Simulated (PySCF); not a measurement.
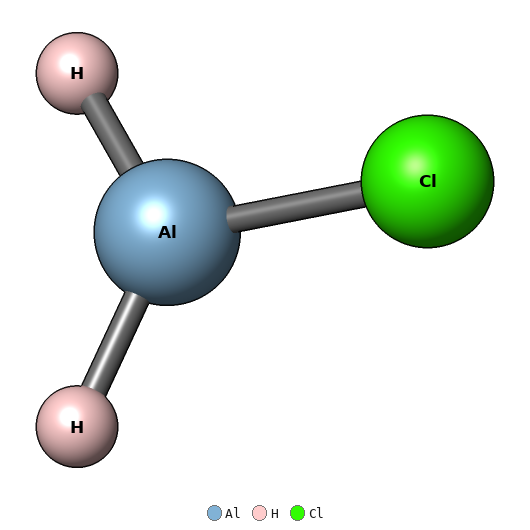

The geometry was computed by an optimisation with PBE0-D4/def2-TZVP. No frequency run is at hand to confirm it as a minimum. Method: CCSD(T)/CBS estimate, frozen core: MP2 correlation extrapolated from def2-TZVPP and def2-QZVPP, CCSD(T) minus MP2 from the smaller set (PySCF 2.14.0).

What does the calculation give?

The species is AlClH2.
- T1 diagnostic: 0.008
